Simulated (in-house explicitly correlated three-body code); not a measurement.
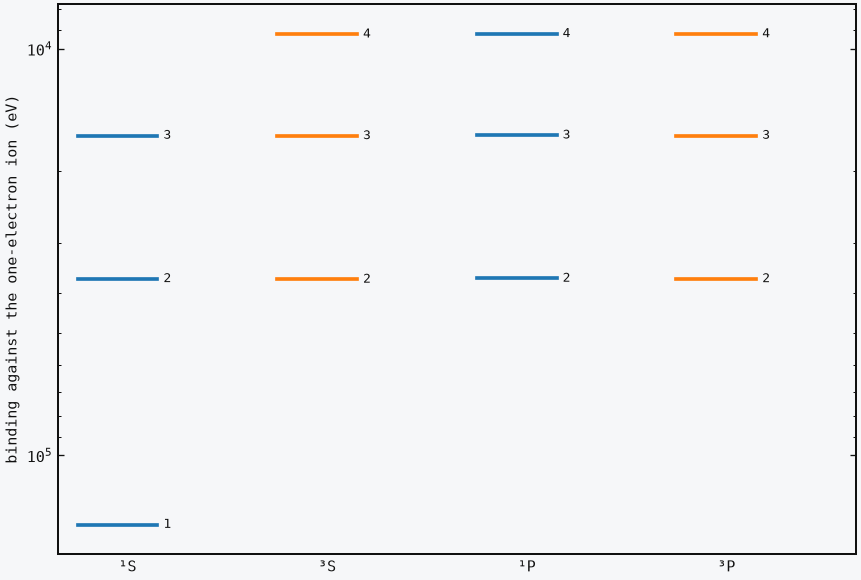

Two electrons around a point charge Z = 105 (Db¹⁰³⁺). Computed variationally in 260 exponentially correlated functions with an in-house code, non-relativistic, converged to about 10⁻⁸ of the energy. The plot shows the bound S and P states that converged, by term and principal number n, on a logarithmic scale of binding.

How do singlets and triplets lie?

The ground state is bound by 148.2 keV. The n = 2 states drawn run, from the deepest, 2 ³S (36.97 keV), 2 ³P (36.86 keV), 2 ¹S (36.84 keV), 2 ¹P (36.76 keV). Exchange puts 2 ³S below 2 ¹S by 123.6 eV and 2 ³P below 2 ¹P by 95.3 eV. Quantum defects n − (Z − 1)/√(2 E(binding)): 2 ³S 0.005, 2 ³P 0.002, 2 ¹S 0.001, 2 ¹P −0.001.

Run time: the run behind this took 35 s of wall time on one thread of Arm Neoverse V2. The host was shared, so the time is rough.
